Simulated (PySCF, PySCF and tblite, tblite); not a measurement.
# C7H7N: conformers and averaged spectra

Which conformers does C7H7N (`C=Cc1ccccn1`) populate, and what do their averaged NMR parameters look like?

Computed with tblite 0.8.0 (tight binding) and PySCF 2.14.0 (DFT, with response routines of our own); each step states its level. Atoms count from 0 throughout.

## Step 1: The starting structure

15 atoms, charge 0, multiplicity 1; geometry from: MMFF94s geometry.

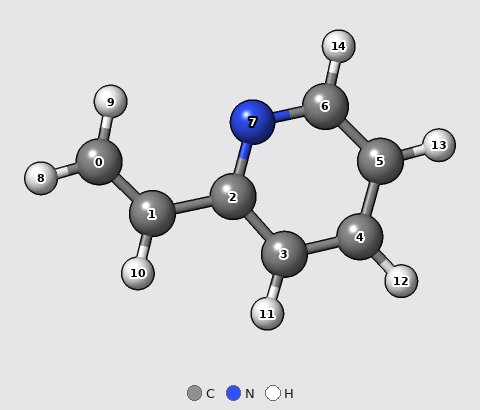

The starting geometry (carbon grey, nitrogen blue, hydrogen white), atoms numbered.

## Step 2: GFN2-xTB relaxation, conformer 1

The job: settings as JSON, then the geometry in Å.

```
{"job": {"xc": "GFN2-xTB", "basis": "xTB", "kind": "relax"}, "charge": 0, "multiplicity": 1}
C     -2.797900     0.481600    -0.044200
C     -1.855400    -0.450400    -0.059100
C     -0.398100    -0.175400    -0.052700
C      0.507300    -1.213000    -0.070600
C      1.868800    -0.927800    -0.060900
C      2.273500     0.400700    -0.071000
C      1.303700     1.386300    -0.065900
N     -0.017100     1.131500    -0.051700
H     -3.850900     0.208100    -0.037400
H     -2.567500     1.542300    -0.038500
H     -2.142600    -1.503000    -0.051200
H      0.173800    -2.256800    -0.060300
H      2.598500    -1.725500    -0.063100
H      3.334100     0.664600    -0.075800
H      1.565500     2.445000    -0.059800
```

Launch:

```sh
OMP_NUM_THREADS=1 python ens_run.py task.json out
```

This one command runs the whole study; its stages follow in the order run.

Standard output:

```text
step      E/eV     max force
  0    -583.07964    1.762
  1    -583.12665    0.746
  2    -583.14186    0.303
  3    -583.14763    0.195
  4    -583.15114    0.192
  5    -583.15281    0.115
  6    -583.15401    0.103
  7    -583.15504    0.070
  8    -583.15568    0.058
  9    -583.15614    0.048
 10    -583.15648    0.047
 11    -583.15678    0.054
 12    -583.15705    0.042
 13    -583.15728    0.040
 14    -583.15728    0.040
 15    -583.15738    0.037
 16    -583.15757    0.034
 17    -583.15764    0.030
 18    -583.15780    0.037
 19    -583.15793    0.045
 20    -583.15803    0.024
 21    -583.15815    0.036
 22    -583.15830    0.049
 23    -583.15847    0.044
 24    -583.15863    0.040
 25    -583.15879    0.037
 26    -583.15892    0.030
 27    -583.15901    0.030
 28    -583.15907    0.021
 29    -583.15909    0.015
 30    -583.15911    0.009
 31    -583.15911    0.004
 32    -583.15912    0.005
 33    -583.15912    0.005
 34    -583.15912    0.004
```

The energy fell by 0.079 eV, and the atoms moved 0.04 Å (root mean square).

**GFN2-xTB relaxation, conformer 2**

The job: settings as JSON, then the geometry in Å.

```
{"job": {"xc": "GFN2-xTB", "basis": "xTB", "kind": "relax"}, "charge": 0, "multiplicity": 1}
C      2.831900    -0.020200     0.174600
C      1.723100    -0.651600    -0.268300
C      0.340000    -0.319600     0.040700
C     -0.076100     0.931400     0.514000
C     -1.433200     1.146300     0.758300
C     -2.349000     0.135000     0.481400
C     -1.857800    -1.060100    -0.010500
N     -0.543600    -1.302400    -0.234400
H      3.813100    -0.381200    -0.105200
H      2.781000     0.851200     0.825400
H      1.842600    -1.541300    -0.884600
H      0.633700     1.713300     0.719000
H     -1.776700     2.108700     1.140700
H     -3.401500     0.276700     0.647600
H     -2.531800    -1.878200    -0.233700
```

Standard output:

```text
step      E/eV     max force
  0    -583.05401    1.555
  1    -583.10343    1.092
  2    -583.11844    0.361
  3    -583.12383    0.234
  4    -583.12825    0.146
  5    -583.12947    0.096
  6    -583.13118    0.110
  7    -583.13264    0.126
  8    -583.13360    0.081
  9    -583.13413    0.066
 10    -583.13446    0.049
 11    -583.13468    0.045
 12    -583.13486    0.037
 13    -583.13486    0.037
 14    -583.13495    0.031
 15    -583.13512    0.028
 16    -583.13518    0.026
 17    -583.13537    0.031
 18    -583.13552    0.039
 19    -583.13567    0.044
 20    -583.13578    0.029
 21    -583.13589    0.026
 22    -583.13600    0.028
 23    -583.13615    0.041
 24    -583.13632    0.042
 25    -583.13649    0.027
 26    -583.13661    0.021
 27    -583.13667    0.022
 28    -583.13670    0.021
 29    -583.13674    0.015
 30    -583.13679    0.019
 31    -583.13685    0.021
 32    -583.13691    0.025
 33    -583.13696    0.023
 34    -583.13701    0.016
 35    -583.13705    0.016
 36    -583.13710    0.020
 37    -583.13715    0.020
 38    -583.13721    0.021
 39    -583.13726    0.022
 40    -583.13732    0.021
 41    -583.13738    0.022
 42    -583.13744    0.021
 43    -583.13750    0.021
 44    -583.13757    0.023
 45    -583.13765    0.026
 46    -583.13776    0.026
 47    -583.13785    0.029
 48    -583.13793    0.025
 49    -583.13800    0.020
 50    -583.13809    0.025
 51    -583.13819    0.023
 52    -583.13829    0.024
 53    -583.13837    0.022
 54    -583.13846    0.022
 55    -583.13857    0.026
 56    -583.13867    0.022
 57    -583.13875    0.022
 58    -583.13882    0.023
 59    -583.13890    0.028
 60    -583.13897    0.023
 61    -583.13903    0.022
 62    -583.13908    0.018
 63    -583.13913    0.017
 64    -583.13918    0.018
 65    -583.13923    0.023
 66    -583.13932    0.025
 67    -583.13942    0.024
 68    -583.13955    0.027
 69    -583.13969    0.028
 70    -583.13983    0.028
 71    -583.13994    0.032
 72    -583.13999    0.035
 73    -583.14006    0.018
 74    -583.14009    0.011
 75    -583.14012    0.013
 76    -583.14014    0.012
 77    -583.14017    0.012
 78    -583.14019    0.013
 79    -583.14020    0.013
 80    -583.14021    0.009
 81    -583.14022    0.008
 82    -583.14023    0.006
 83    -583.14024    0.006
 84    -583.14024    0.004
 85    -583.14024    0.004
 86    -583.14025    0.002
```

Relaxing gained 0.086 eV and moved the atoms by 0.16 Å on average (rms).

## Step 3: DFT optimisation, start 1: PBE0-D3(BJ)/def2-SVP

The job: settings as JSON, then the geometry in Å.

```
{"job": {"kind": "geom", "xc": "PBE0", "basis": "def2-SVP", "d3": "d3bj", "grid": 1, "maxiter": 40}, "charge": 0, "multiplicity": 1}
C     -2.773244     0.491105    -0.043198
C     -1.844416    -0.456592    -0.050825
C     -0.412431    -0.177573    -0.056445
C      0.485139    -1.085399    -0.626433
C      1.836291    -0.791479    -0.615905
C      2.256899     0.396605    -0.038491
C      1.290332     1.234163     0.501484
N      0.002052     0.963131     0.495856
H     -3.824982     0.261547    -0.039578
H     -2.488371     1.529034    -0.040486
H     -2.114944    -1.504712    -0.053270
H      0.121723    -2.002134    -1.066991
H      2.550844    -1.476332    -1.050787
H      3.301219     0.665747    -0.007519
H      1.564468     2.174412     0.964008
```

Standard output:

```text
step      E/eV     max force
  0     -8845.69896   0.6446
  1     -8845.76822   0.1681
  2     -8845.78536   0.4571
  3     -8845.79249   0.4421
  4     -8845.80324   0.1608
  5     -8845.80817   0.3419
  6     -8845.81023   0.3283
  7     -8845.81347   0.1213
  8     -8845.81385   0.0635
  9     -8845.81400   0.0254
```

It took 84 s on 1 thread of Arm Neoverse V1, shared host; peak memory 0.56 GiB.

Relaxing gained 0.115 eV and moved the atoms by 0.26 Å on average (rms).

## Step 4: DFT optimisation, start 2: PBE0-D3(BJ)/def2-SVP

The job: settings as JSON, then the geometry in Å.

```
{"job": {"kind": "geom", "xc": "PBE0", "basis": "def2-SVP", "d3": "d3bj", "grid": 1, "maxiter": 40}, "charge": 0, "multiplicity": 1}
C      2.792980     0.032183     0.071961
C      1.721004    -0.711189    -0.170999
C      0.330982    -0.340017     0.073269
C     -0.137833     0.976813     0.067749
C     -1.477937     1.211714     0.312648
C     -2.316975     0.134849     0.556241
C     -1.760369    -1.135903     0.541674
N     -0.484963    -1.368968     0.309360
H      3.783847    -0.329586    -0.143149
H      2.735916     1.022688     0.490941
H      1.827106    -1.701337    -0.592974
H      0.533169     1.798733    -0.124522
H     -1.864900     2.221154     0.314178
H     -3.368495     0.276644     0.751425
H     -2.367284    -2.013646     0.726058
```

Standard output:

```text
step      E/eV     max force
  0     -8845.68230   0.6624
  1     -8845.74619   0.1711
  2     -8845.75004   0.4552
  3     -8845.75014   0.2172
  4     -8845.75602   0.0810
  5     -8845.75772   0.1808
  6     -8845.75929   0.1617
  7     -8845.76210   0.1075
  8     -8845.76310   0.1725
  9     -8845.76360   0.1317
 10     -8845.76380   0.1755
 11     -8845.76419   0.0516
 12     -8845.76428   0.0375
 13     -8845.76433   0.0164
```

Wall time 2 min (1 thread of Arm Neoverse V1, shared host); peak memory 0.56 GiB.

The energy fell by 0.082 eV, and the atoms moved 0.26 Å (root mean square).

## Step 5: Shieldings, conformer 1: wB97X-D/pcSseg-1 in chloroform

The job: settings as JSON, then the geometry in Å.

```
{"job": {"xc": "wB97X-D", "basis": "pcSseg-1", "solvent": "chloroform", "kind": "nmr", "pop": true}, "charge": 0, "multiplicity": 1}
C     -2.797529     0.466266     0.133749
C     -1.860925    -0.411456    -0.239260
C     -0.416523    -0.143697    -0.171137
C      0.502247    -1.122263    -0.579713
C      1.863818    -0.848759    -0.502791
C      2.271113     0.391596    -0.021309
C      1.282092     1.301343     0.360838
N     -0.015760     1.048603     0.290057
H     -3.860953     0.225199     0.069298
H     -2.501921     1.449887     0.510014
H     -2.148290    -1.398260    -0.616755
H      0.142920    -2.084560    -0.951666
H      2.597623    -1.595762    -0.815042
H      3.327475     0.654743     0.059645
H      1.565194     2.288644     0.745493
```

Standard output:

```text
coarse grid: 13008 points
cycle   1  E = -325.4454283135  dE =  1.568e+00  |g| = 3.391e-01  |ddm| = 3.708e+00
cycle   2  E = -325.4630307511  dE = -1.760e-02  |g| = 2.906e-01  |ddm| = 6.712e-01
cycle   3  E = -325.4792159034  dE = -1.619e-02  |g| = 5.512e-02  |ddm| = 2.701e-01
cycle   4  E = -325.4799029774  dE = -6.871e-04  |g| = 2.389e-02  |ddm| = 7.298e-02
cycle   5  E = -325.4800437000  dE = -1.407e-04  |g| = 5.009e-03  |ddm| = 3.003e-02
cycle   6  E = -325.4800517483  dE = -8.048e-06  |g| = 1.692e-03  |ddm| = 7.750e-03
final grid: 127056 points
cycle   7  E = -325.5315600068  dE = -1.548e-04  |g| = 4.084e-03  |ddm| = 4.851e-02
cycle   8  E = -325.5315624407  dE = -2.434e-06  |g| = 3.350e-03  |ddm| = 8.601e-03
cycle   9  E = -325.5315646370  dE = -2.196e-06  |g| = 7.154e-04  |ddm| = 2.836e-03
cycle  10  E = -325.5315647528  dE = -1.158e-07  |g| = 2.853e-04  |ddm| = 1.227e-03
cycle  11  E = -325.5315647748  dE = -2.197e-08  |g| = 6.751e-05  |ddm| = 3.449e-04
cycle  12  E = -325.5315647767  dE = -1.862e-09  |g| = 2.929e-05  |ddm| = 1.228e-04
cycle  13  E = -325.5315647771  dE = -4.228e-10  |g| = 9.137e-06  |ddm| = 5.977e-05
converged SCF energy = -325.5315647771

GIAO shielding tensors (ppm)
atom      isotropic    diamagn.    paramagn.     s11        s22        s33       span
  0 C       55.291     253.759    -198.468    -64.408     57.814    172.469    236.877
  1 C       40.502     254.590    -214.088    -76.522     58.849    139.178    215.700
  2 C       24.153     254.218    -230.066    -79.859      3.067    149.249    229.108
  3 C       54.918     256.302    -201.384    -49.769     48.495    166.027    215.796
  4 C       39.045     253.028    -213.982    -79.316     17.083    179.369    258.685
  5 C       55.301     258.492    -203.190    -59.545     49.226    176.223    235.768
  6 C       27.742     250.660    -222.919    -84.550     22.780    144.995    229.546
  7 N      -69.705     333.559    -403.264   -357.955   -155.184    304.024    661.979
  8 H       25.379      27.026      -1.647     23.133     24.508     28.496      5.364
  9 H       24.016      30.991      -6.975     21.553     22.387     28.106      6.553
 10 H       24.485      31.024      -6.538     22.272     22.654     28.530      6.258
 11 H       24.081      32.473      -8.392     20.845     23.397     28.000      7.155
 12 H       23.389      29.646      -6.257     20.428     23.342     26.396      5.968
 13 H       24.024      29.798      -5.774     21.545     23.646     26.880      5.335
 14 H       22.597      29.726      -7.128     18.476     22.987     26.329      7.853
```

Run time: 30 s. Hardware: 1 thread of Arm Neoverse V1, shared host; peak memory 1 GiB.

This run: HOMO -8.62 eV, LUMO 0.30 eV; dipole 2.50 D.

Orbitals, density, ELF and potential are computed afterwards from the orbital file.

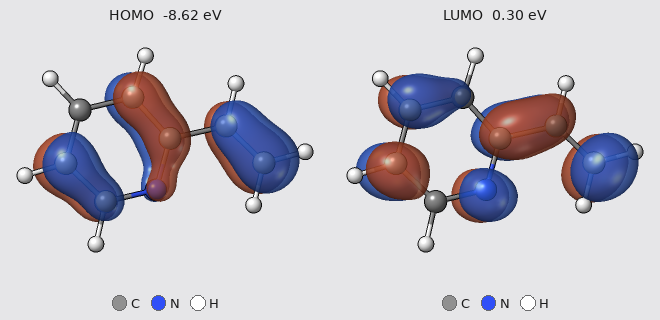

wB97X-D/pcSseg-1 orbitals near the gap, drawn at the value that encloses 70 % of each; the two colours are the two signs.

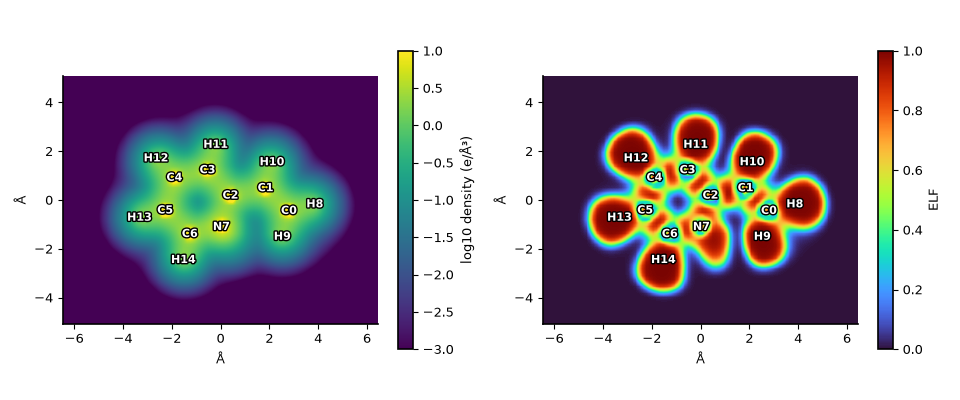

Density (left) and ELF (right) in a plane through or near 15 of the atoms.

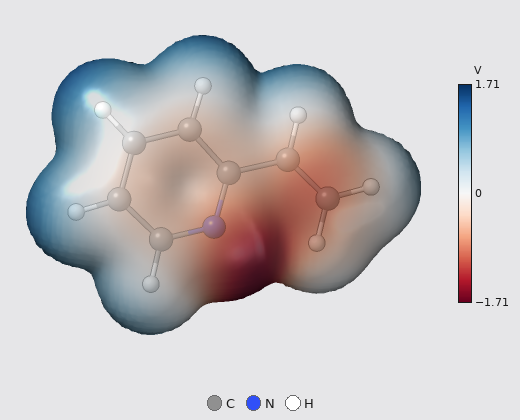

Electrostatic potential on the surface of density 0.002 e/bohr³; red is low, blue high. It runs from -1.71 V near N7 to 1.22 V near H12.

## Step 6: Single-point energy, conformer 1: CAM-B3LYP/def2-TZVP in chloroform

Changed since step 5:

```diff
@@ -1,2 +1,2 @@
-{"job": {"xc": "wB97X-D", "basis": "pcSseg-1", "solvent": "chloroform", "kind": "nmr", "pop": true}, "charge": 0, "multiplicity": 1}
+{"job": {"xc": "CAM-B3LYP", "basis": "def2-TZVP", "solvent": "chloroform", "kind": "sp"}, "charge": 0, "multiplicity": 1}
 C     -2.797529     0.466266     0.133749
```

Standard output:

```text
coarse grid: 13008 points
cycle   1  E = -325.5991233034  dE =  1.470e+00  |g| = 3.682e-01  |ddm| = 3.116e+00
cycle   2  E = -325.6132855685  dE = -1.416e-02  |g| = 3.354e-01  |ddm| = 6.860e-01
cycle   3  E = -325.6351714272  dE = -2.189e-02  |g| = 6.948e-02  |ddm| = 2.928e-01
cycle   4  E = -325.6359973707  dE = -8.259e-04  |g| = 3.310e-02  |ddm| = 8.425e-02
cycle   5  E = -325.6362431144  dE = -2.457e-04  |g| = 5.996e-03  |ddm| = 2.899e-02
cycle   6  E = -325.6362519196  dE = -8.805e-06  |g| = 2.352e-03  |ddm| = 9.562e-03
final grid: 127056 points
cycle   7  E = -325.6267592343  dE = -3.548e-05  |g| = 4.192e-03  |ddm| = 6.326e-02
cycle   8  E = -325.6267591785  dE =  5.581e-08  |g| = 4.177e-03  |ddm| = 6.242e-03
cycle   9  E = -325.6267633114  dE = -4.133e-06  |g| = 6.111e-04  |ddm| = 2.680e-03
cycle  10  E = -325.6267633940  dE = -8.262e-08  |g| = 2.166e-04  |ddm| = 6.579e-04
cycle  11  E = -325.6267634047  dE = -1.062e-08  |g| = 6.933e-05  |ddm| = 2.794e-04
cycle  12  E = -325.6267634057  dE = -9.977e-10  |g| = 1.581e-05  |ddm| = 5.992e-05
converged SCF energy = -325.6267634057
```

Wall time 23 s (1 thread of Arm Neoverse V1, shared host); peak memory 1.3 GiB.

This run: HOMO -7.99 eV, LUMO -0.32 eV; dipole 2.55 D.

## Step 7: Shieldings, conformer 2: wB97X-D/pcSseg-1 in chloroform

The job: settings as JSON, then the geometry in Å.

```
{"job": {"xc": "wB97X-D", "basis": "pcSseg-1", "solvent": "chloroform", "kind": "nmr", "pop": false}, "charge": 0, "multiplicity": 1}
C      2.792959     0.087680    -0.127094
C      1.749203    -0.741538    -0.016805
C      0.337210    -0.371714     0.163360
C     -0.104484     0.959734     0.240396
C     -1.458345     1.213097     0.411289
C     -2.340107     0.136870     0.500894
C     -1.809595    -1.149080     0.413507
N     -0.516209    -1.401005     0.250221
H      3.804795    -0.302120    -0.259013
H      2.689152     1.176176    -0.090500
H      1.901408    -1.824673    -0.057912
H      0.606871     1.784117     0.166640
H     -1.824224     2.240996     0.474138
H     -3.413002     0.288023     0.635443
H     -2.469383    -2.022431     0.479296
```

Standard output:

```text
coarse grid: 13008 points
cycle   1  E = -325.4470176519  dE =  1.561e+00  |g| = 3.336e-01  |ddm| = 3.722e+00
cycle   2  E = -325.4653747563  dE = -1.836e-02  |g| = 2.775e-01  |ddm| = 6.265e-01
cycle   3  E = -325.4799208499  dE = -1.455e-02  |g| = 5.459e-02  |ddm| = 2.286e-01
cycle   4  E = -325.4805914756  dE = -6.706e-04  |g| = 2.333e-02  |ddm| = 7.347e-02
cycle   5  E = -325.4807252212  dE = -1.337e-04  |g| = 5.219e-03  |ddm| = 2.845e-02
cycle   6  E = -325.4807338591  dE = -8.638e-06  |g| = 1.746e-03  |ddm| = 8.058e-03
final grid: 127056 points
cycle   7  E = -325.5303628178  dE = -1.693e-04  |g| = 4.202e-03  |ddm| = 4.965e-02
cycle   8  E = -325.5303649981  dE = -2.180e-06  |g| = 3.418e-03  |ddm| = 8.253e-03
cycle   9  E = -325.5303672551  dE = -2.257e-06  |g| = 7.618e-04  |ddm| = 2.604e-03
cycle  10  E = -325.5303673874  dE = -1.323e-07  |g| = 2.586e-04  |ddm| = 1.188e-03
cycle  11  E = -325.5303674047  dE = -1.732e-08  |g| = 6.302e-05  |ddm| = 2.922e-04
cycle  12  E = -325.5303674066  dE = -1.902e-09  |g| = 2.519e-05  |ddm| = 1.290e-04
cycle  13  E = -325.5303674070  dE = -3.623e-10  |g| = 1.186e-05  |ddm| = 5.497e-05
converged SCF energy = -325.5303674070

GIAO shielding tensors (ppm)
atom      isotropic    diamagn.    paramagn.     s11        s22        s33       span
  0 C       58.813     256.418    -197.605    -60.615     66.912    170.144    230.759
  1 C       36.033     251.708    -215.675    -78.031     53.493    132.636    210.668
  2 C       22.934     255.133    -232.199    -81.233      2.869    147.165    228.397
  3 C       60.423     257.304    -196.882    -51.272     49.824    182.716    233.989
  4 C       39.881     252.867    -212.986    -78.559     17.734    180.466    259.025
  5 C       55.374     258.530    -203.157    -59.113     48.614    176.621    235.734
  6 C       27.757     250.702    -222.945    -85.465     23.750    144.985    230.451
  7 N      -86.214     333.085    -419.300   -376.334   -157.906    275.597    651.932
  8 H       25.317      27.137      -1.821     23.343     24.131     28.475      5.132
  9 H       24.785      32.084      -7.299     22.805     22.900     28.650      5.845
 10 H       24.328      30.110      -5.782     22.010     22.845     28.130      6.120
 11 H       23.319      33.840     -10.522     19.264     22.408     28.283      9.019
 12 H       23.356      30.193      -6.837     20.216     23.345     26.506      6.290
 13 H       24.037      29.641      -5.604     21.547     23.664     26.899      5.352
 14 H       22.660      28.969      -6.309     18.802     22.839     26.339      7.536
```

Wall time 22 s (1 thread of Arm Neoverse V1, shared host); peak memory 1 GiB.

In short: HOMO -8.67 eV, LUMO 0.31 eV; dipole 2.77 D.

[end of part 1 of 3]
